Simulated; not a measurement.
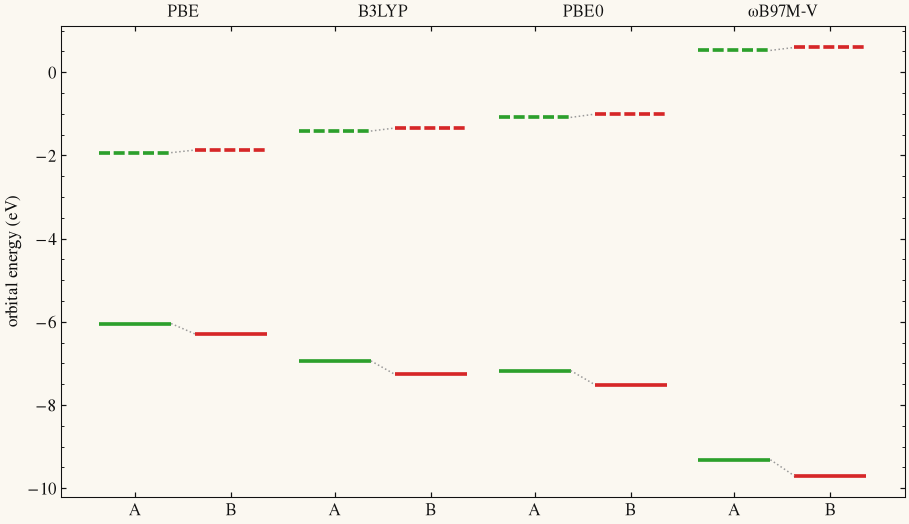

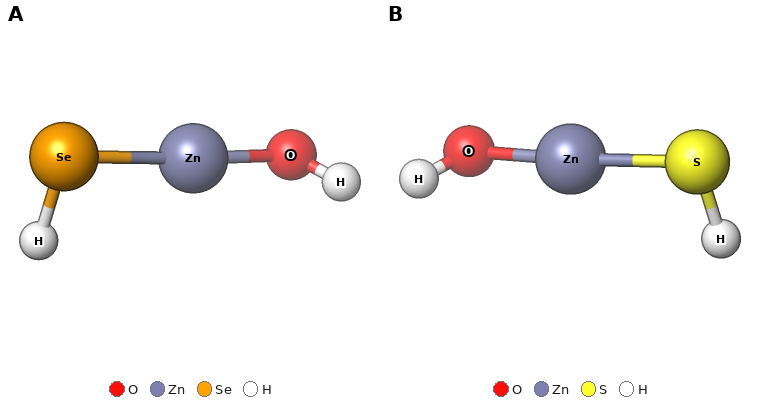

One change: A, ZnH₂SeO (SMILES [OH][Zn][SeH]), becomes B, ZnH₂SO (SMILES [OH][Zn][SH]). SeH on Zn is replaced by SH. HOMO (solid) and LUMO (dashed) computed in def2-TZVPP at PBE0-D4/def2-TZVP geometries, both minima by their frequencies, gas phase. Empty levels above zero depend strongly on the basis.

Question: What does the change do to HOMO and LUMO?

Answer: PBE: the HOMO falls by 0.25 eV, the LUMO rises by 0.06 eV, and the separation goes from 4.11 to 4.42 eV. B3LYP: the HOMO falls by 0.32 eV, the LUMO rises by 0.07 eV, and the separation goes from 5.53 to 5.92 eV. PBE0: the HOMO falls by 0.34 eV, the LUMO rises by 0.08 eV, and the separation goes from 6.09 to 6.50 eV. ωB97M-V: the HOMO falls by 0.39 eV, the LUMO rises by 0.07 eV, and the separation goes from 9.84 to 10.30 eV.

Question: Do the functionals agree on the effect?

Answer: They agree on the direction for both levels; the HOMO shift lies between −0.39 and −0.25 eV and the LUMO shift between 0.06 and 0.08 eV, while the separations themselves differ by up to 5.9 eV between functionals.
